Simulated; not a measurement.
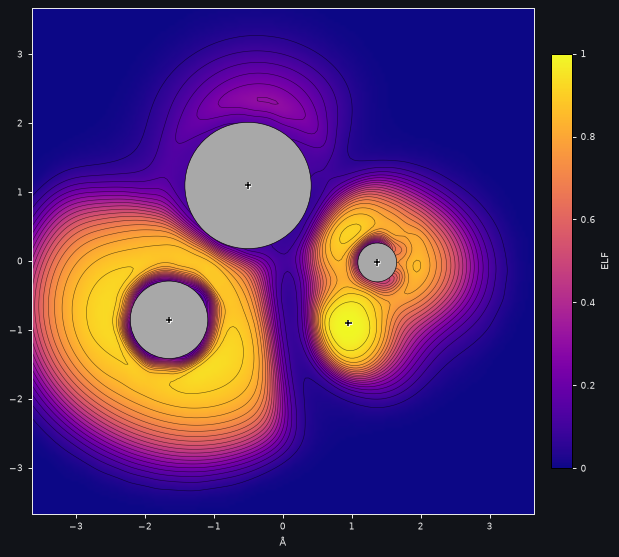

The electron localisation function on a plane through atoms (crosses mark nuclei in the plane; grey discs cover the cores).

Theory: RKS PBE0-D4/def2-TZVPP.

Candidates:
A. GaH$_{5}$OS
B. H$_{4}$OSi···SiH$_{4}$
C. CH$_{9}$AlOSi

### Which system is this?

Candidate A: GaH$_{5}$OS on the plane of atoms Ga1, O2 and H5, which holds Ga, O, H and S. Ga–O (2.18 Å): the ELF peaks at about 0.90 in the valence shell of O, 0.6 Å from its nucleus, and is about 0.20 at the midpoint. Ga–S (2.26 Å): the ELF peaks at about 0.90 in the valence shell of S, 0.9 Å from its nucleus, and is about 0.75 at the midpoint.

Time and hardware: 3 timed runs behind this (PBE0-D4/def2-TZVPP; inputs of 8 to 13 atoms) took 4.2 to 8 s of wall time each, on 4 threads of Intel Xeon at 2.5 GHz. The hosts were shared with other jobs. The program was a development build.
